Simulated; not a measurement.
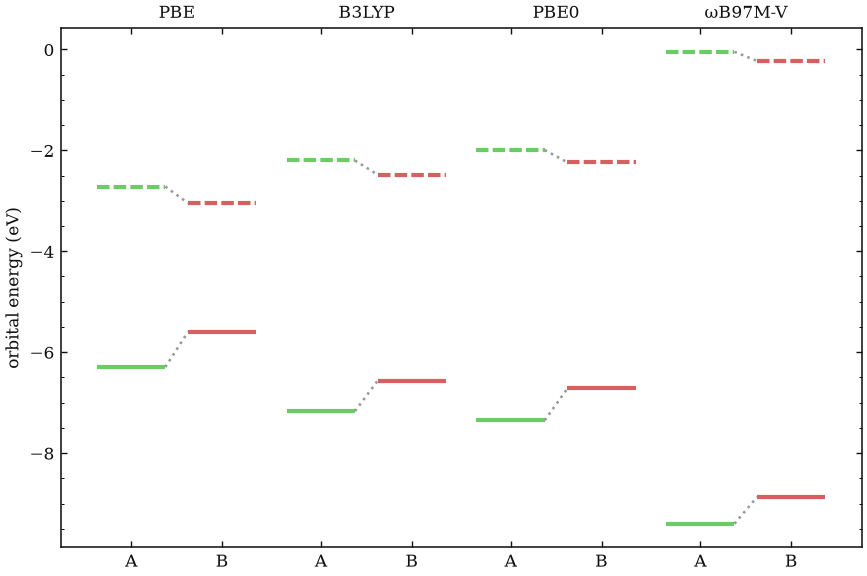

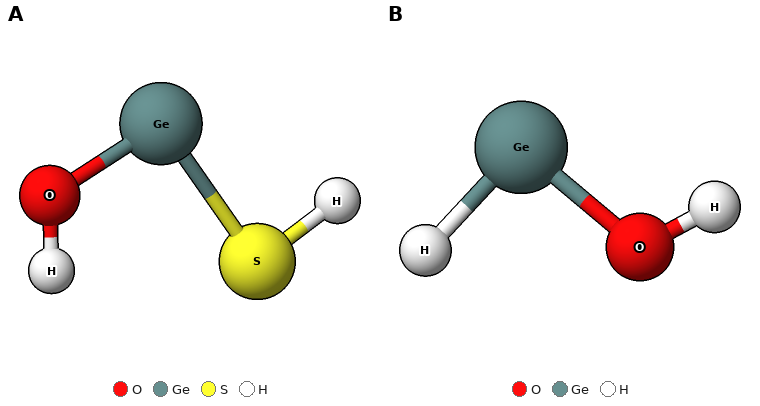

One change: A, GeH₂SO (SMILES [OH][Ge][SH]), becomes B, GeH₂O (SMILES [OH][GeH]). SH on Ge is replaced by H. HOMO (solid) and LUMO (dashed) computed in def2-TZVPP at PBE0-D4/def2-TZVP geometries, both minima by their frequencies, gas phase.

**What does the change do to HOMO and LUMO?**

PBE: the HOMO rises by 0.70 eV, the LUMO falls by 0.33 eV, and the separation goes from 3.58 to 2.55 eV. B3LYP: the HOMO rises by 0.61 eV, the LUMO falls by 0.28 eV, and the separation goes from 4.97 to 4.08 eV. PBE0: the HOMO rises by 0.63 eV, the LUMO falls by 0.24 eV, and the separation goes from 5.36 to 4.48 eV. ωB97M-V: the HOMO rises by 0.53 eV, the LUMO falls by 0.18 eV, and the separation goes from 9.35 to 8.64 eV.

**Do the functionals agree on the effect?**

They agree on the direction for both levels; the HOMO shift lies between 0.53 and 0.70 eV and the LUMO shift between −0.33 and −0.18 eV, while the separations themselves differ by up to 6.1 eV between functionals.
